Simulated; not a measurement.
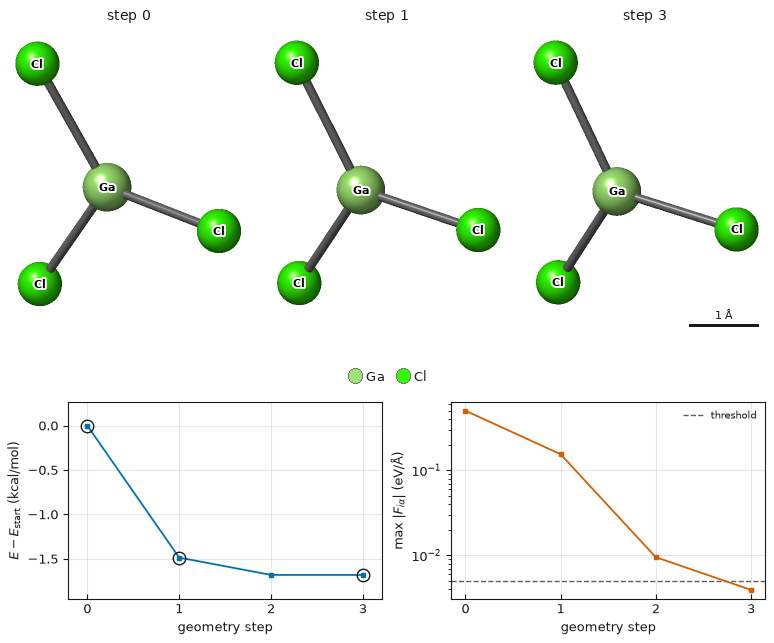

Frames of a relaxation of GaCl3, marked on the history of the run. The picture is a ball-and-stick view, seen at a tilt.

Computed with RKS PBE0-D4/def2-TZVP.

Input file:
```yaml
crystal:
  periodic: [false, false, false]
  atoms:
    - {symbol: Ga, position_ang: [-0.831097, -0.008531, -1.486345]}
    - {symbol: Cl, position_ang: [0.154271, 1.144805, -2.975809]}
    - {symbol: Cl, position_ang: [-0.578003, -2.124525, -1.475656]}
    - {symbol: Cl, position_ang: [-2.495902, 0.831340, -0.455287]}
basis:
  gaussian: {orbitals: def2-TZVP}
hamiltonian: {xc: pbe0, dispersion: d4}
relax: {f_tol: 0.005, max_steps: 200}
```

Launched with:
```bash
dft run in.yaml --threads 8 --pin off --events-out ev --progress --plain --max-ram 19148MiB
```

Question: Describe the path.

Answer: The atom that moves furthest after the best rigid fit is Ga1 (0.16 Å). By element the largest moves are Ga 0.16 Å, Cl 0.05 Å. Among the contacts that change: Ga1–Cl2 2.126 → 2.111 Å. The energy falls by 1.68 kcal/mol in 3 geometry steps. The largest force component goes from 0.5 to 0.0039 eV/Å. The run took 6.5 s on 8 threads of Arm Neoverse V1 (shared host). From step 0 to 1: Ga1 moves most (0.11 Å), energy −1.49 kcal/mol. From step 1 to 3: Ga1 moves most (0.05 Å), energy −0.20 kcal/mol.
